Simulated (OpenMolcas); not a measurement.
**SnH4S (SMILES [SH][SnH3]): MP2/LANL2DZ (core potential)**

Aim: the energy difference between two shapes of SnH4S at MP2/LANL2DZ (core potential), from 2 runs. 

The results are computed with OpenMolcas 26.06.

3 further runs of the same task are left out: 3 that didn't finish.

## Step 1: The system as given

SnH4S has 6 atoms, charge 0, and is taken as a singlet. As SMILES, `[SH][SnH3]`. The coordinates come from a PBE0-D4/def2-TZVP relaxation.

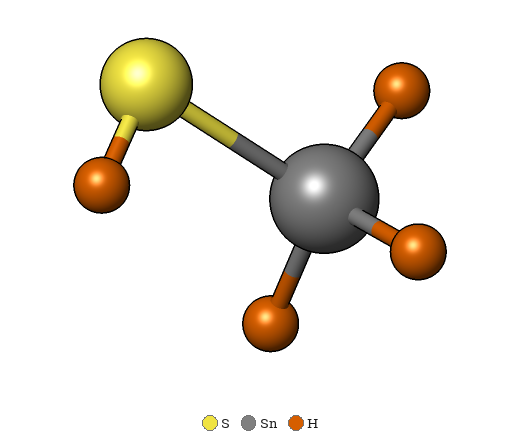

The structure, seen from a chosen angle (sulfur yellow, tin grey, hydrogen orange).

## Step 2: Energy and forces at MP2/LANL2DZ (core potential)

geom.xyz

```xyz
6

S      1.034300    -0.905300     1.261700
Sn    -0.312000     0.456200    -0.194400
H      1.136600    -1.912100     0.378500
H     -1.750600    -0.375100    -0.579500
H      0.563300     0.806700    -1.615700
H     -0.629400     1.865600     0.703100
```

mol.inp

```
&GATEWAY
  Coord=geom.xyz
  Basis=LANL2DZ
  Group=NoSym

&SEWARD

&SCF
  PrOrbitals=1 1

&MBPT2
  Frozen=0
  Grdt

&ALASKA
```

Command:

```
export MOLCAS_MEM=1860
pymolcas mol.inp > mol.log
```

Log:

```text
--- Start Module: gateway ---
[...]
--- Stop Module: gateway /rc=_RC_ALL_IS_WELL_ ---
[...]
      Basis functions           24
[...]
       Convergence after   9 Iterations
[...]
::    Total SCF energy                                -15.4355392623
[...]
      Total spin, S                                     0.0000000000
[...]
      Total electronic charge=   14.000000
      Total            charge=   -0.000000
[...]
--- Start Module: mbpt2 ---
[...]
WARNING!
Default frozen orbitals as non valence orbitals is overwritten by user input.
Default values:   0
[...]
       Reference weight ( Cref**2 )         =        0.95220
::    Total MBPT2 energy                              -15.5293708112
[...]
      Dipole Moment (debye):
      Origin of the operator (angstrom)=   -0.0322    0.1677    0.1020
                   X= -1.1736E+00               Y=  3.9045E-01               Z= -2.1446E+00           Total=  2.4757E+00
      Quadrupole Moment (debye*angstrom):
[...]
      Total MBPT2 calculations                           0.11      0.14
--- Stop Module: mbpt2 /rc=_RC_ALL_IS_WELL_ ---
--- Start Module: alaska ---
[...]
 *              Molecular gradients               *
 **************************************************
  Irreducible representation: a
 ------------------------------------------------------------------------------------------
                              X                       Y                       Z
 ------------------------------------------------------------------------------------------
  S1               -7.69015911637216E-03   -1.10028076183608E-03   -1.81548059482828E-02
  SN2               1.04751270761829E-02   -1.33739679878828E-02    8.31519215745569E-03
  H3               -4.44703237784659E-03    1.56182450631710E-02    7.47169343926002E-03
  H4                1.63972699737625E-03    7.84720487992940E-04    9.81738944919708E-04
  H5               -5.28324953790460E-04   -3.32589028744196E-04    1.96105099788269E-03
  H6                5.50662374449729E-04   -1.59612777269913E-03   -5.74869591237037E-04
 ------------------------------------------------------------------------------------------
--- Stop Module: alaska /rc=_RC_ALL_IS_WELL_ ---
[...]
```

It took 2.1 s on 1 thread of Arm Neoverse V1, shared host; peak memory 0.37 GiB.

## Step 3: The distorted shape at the same level

geom.xyz

```xyz
6

S      0.983805    -0.889283     1.317288
Sn    -0.352584     0.414078    -0.147796
H      1.122661    -1.902114     0.479254
H     -1.800271    -0.420006    -0.541216
H      0.563887     0.778794    -1.585786
H     -0.637118     1.839168     0.686942
```

mol.input

```
&GATEWAY
 COORD
 geom.xyz
 BASIS
 LANL2DZ
 GROUP
 NoSym

&SEWARD

&SCF
 PRORBITALS
 1 1

&MBPT2
 FROZEN
 0
 GRDT

&ALASKA
```

Command:

```
export MOLCAS_MEM=1860
pymolcas mol.input > mol.log
```

Log:

```text
--- Start Module: gateway ---
[...]
--- Stop Module: gateway /rc=_RC_ALL_IS_WELL_ ---
[...]
      Basis functions           24
[...]
       Convergence after   9 Iterations
[...]
::    Total SCF energy                                -15.4331753638
[...]
      Total spin, S                                     0.0000000000
[...]
      Total electronic charge=   14.000000
      Total            charge=   -0.000000
[...]
--- Start Module: mbpt2 ---
[...]
WARNING!
Default frozen orbitals as non valence orbitals is overwritten by user input.
Default values:   0
[...]
       Reference weight ( Cref**2 )         =        0.95267
::    Total MBPT2 energy                              -15.5265609244
[...]
      Dipole Moment (debye):
      Origin of the operator (angstrom)=   -0.0743    0.1380    0.1503
                   X= -1.2002E+00               Y=  1.8533E-01               Z= -2.0113E+00           Total=  2.3495E+00
      Quadrupole Moment (debye*angstrom):
[...]
      Total MBPT2 calculations                           0.11      0.14
--- Stop Module: mbpt2 /rc=_RC_ALL_IS_WELL_ ---
--- Start Module: alaska ---
[...]
 *              Molecular gradients               *
 **************************************************
  Irreducible representation: a
 ------------------------------------------------------------------------------------------
                              X                       Y                       Z
 ------------------------------------------------------------------------------------------
  S1               -1.04975806108064E-02   -5.36572689092607E-03   -3.06732657295656E-02
  SN2               9.60887961779533E-03   -1.42672320847312E-02    2.61804374738893E-02
  H3               -6.14445331920589E-03    2.46251842405035E-02    1.42767675888698E-02
  H4               -1.08582351390396E-03   -7.65157689736562E-04    2.98280170696441E-04
  H5                5.05466062166265E-03    2.96589302508332E-03   -5.01532304616337E-03
  H6                3.06431720445902E-03   -7.19296060019314E-03   -5.06689645772568E-03
 ------------------------------------------------------------------------------------------
--- Stop Module: alaska /rc=_RC_ALL_IS_WELL_ ---
[...]
```

Run time: 2.1 s. Hardware: 1 thread of Arm Neoverse V1, shared host; peak memory 0.37 GiB.

## Step 4: Results

At MP2/LANL2DZ (core potential):

| quantity | value |
| --- | --- |
| first shape: total energy | -15.52937 Eh |
| first shape: dipole moment (mean-field density) | 2.77 D |
| first shape: HOMO energy (Hartree–Fock orbitals) | -10.20 eV |
| first shape: LUMO energy (Hartree–Fock orbitals) | 2.17 eV |
| first shape: HOMO–LUMO gap (Hartree–Fock orbitals) | 12.38 eV |
| first shape: correlation energy | -93.8 mEh |
| first shape: largest force on an atom | 1.015 eV/Å |
| distorted shape: total energy | -15.52656 Eh |
| distorted shape: dipole moment (mean-field density) | 2.63 D |
| distorted shape: HOMO energy (Hartree–Fock orbitals) | -10.24 eV |
| distorted shape: LUMO energy (Hartree–Fock orbitals) | 2.25 eV |
| distorted shape: HOMO–LUMO gap (Hartree–Fock orbitals) | 12.50 eV |
| distorted shape: correlation energy | -93.4 mEh |
| distorted shape: largest force on an atom | 1.690 eV/Å |
| energy change with the atoms displaced | 0.076 eV |

What this shows: With the atoms displaced the energy rises by 0.08 eV (1.8 kcal/mol). The first shape isn't relaxed at this level, so the change isn't measured from a minimum. The largest force (first shape) is 1.02 eV/Å: the shape isn't a stationary point for this species at this level. Mulliken charges (distorted shape) of the mean-field density run from -0.41 on S1 to +0.88 on Sn2; they depend strongly on the basis.
